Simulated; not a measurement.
C2H4InLi

Input

```
crystal:
  periodic: [false, false, false]
  atoms:
    - {symbol: C, position_ang: [0.565653, 1.691971, 0.636738]}
    - {symbol: C, position_ang: [1.097225, 2.875928, 0.248844]}
    - {symbol: In, position_ang: [0.216942, -0.131011, -1.035813]}
    - {symbol: Li, position_ang: [-0.650505, 2.279849, -0.915938]}
    - {symbol: H, position_ang: [0.630754, 1.468245, 1.719280]}
    - {symbol: H, position_ang: [1.130955, 3.183318, -0.835969]}
    - {symbol: H, position_ang: [1.592249, 3.624070, 0.899693]}
    - {symbol: H, position_ang: [1.169904, -1.345399, -0.090045]}
basis:
  gaussian: {orbitals: def2-TZVPD}
hamiltonian: {xc: pbe0}
output: {forces: true, orbitals: {seedname: orbitals}}
```

Launched as:

```sh
dft run input.yaml --threads 2 --pin off --max-ram 4350MiB --events-out events.jsonl --progress --plain --runs-dir runs
```

Geometry: PBE-D3(BJ)/def2-SVP; core potentials replace the inner electrons of In.

Level of theory: isolated molecule in a Gaussian basis; Kohn-Sham density functional theory, functional PBE0.

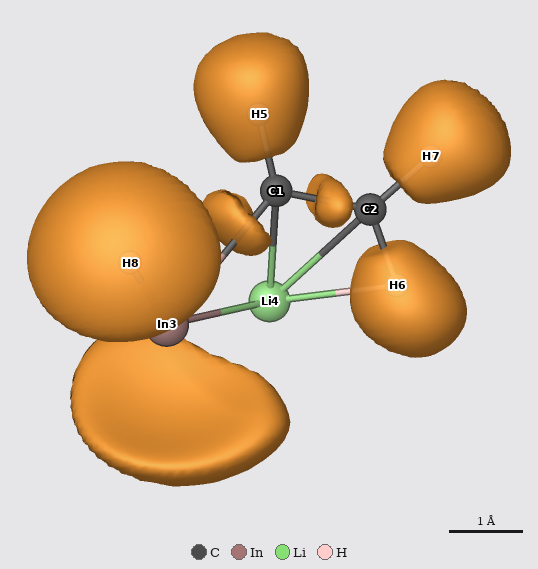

Figure 1. Isosurface of the ELF at 0.85 (orange), seen at a tilt. Only the valence region is drawn (cores and ρ < 0.01 e/Å³ removed).

**Where are the electrons localised?**

The surface consists of one region between bonded C–C atoms (shared pairs), four regions around hydrogen nuclei, one lobe on In, pointing away from the bonds (lone pairs) and one region wrapped around C (its valence shell). Profiles from the grid: C–C (1.35 Å): the ELF peaks at about 0.90 between the atoms: localised, covalent bonding. C–Li (2.06 Å): the ELF peaks at about 0.80 in the valence shell of C, 0.8 Å from its nucleus, and is about 0.65 at the midpoint.

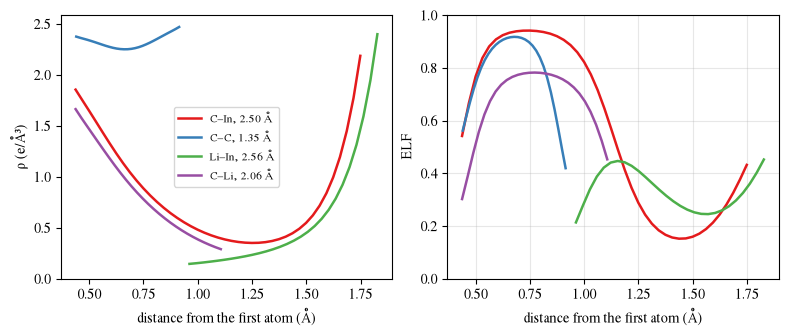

Figure 2. Electron density and ELF along straight lines between neighbouring atoms. The curves leave out the atomic cores.

**Compare the contacts.**

C–In (2.50 Å): ρ is about 0.35 e/Å³ halfway; the ELF peaks at about 0.95 in the valence shell of C, 0.7 Å from its nucleus, and drops to about 0.15 between the two atoms.
C–C (1.35 Å): ρ is about 2.3 e/Å³ halfway; the ELF peaks at about 0.90 between the atoms (a covalent bond).
Li–In (2.56 Å): ρ is about 0.25 e/Å³ halfway; the ELF is about 0.40 at the midpoint.
C–Li (2.06 Å): ρ at the midpoint is about 0.36 e/Å³; the ELF peaks at about 0.80 in the valence shell of C, 0.8 Å from its nucleus, and is about 0.65 at the midpoint.

Cost: the run behind this (8 atoms in its input) took 5.1 s of wall time on 2 threads of Arm Neoverse V1. The host was shared with other jobs. The program was a development build.
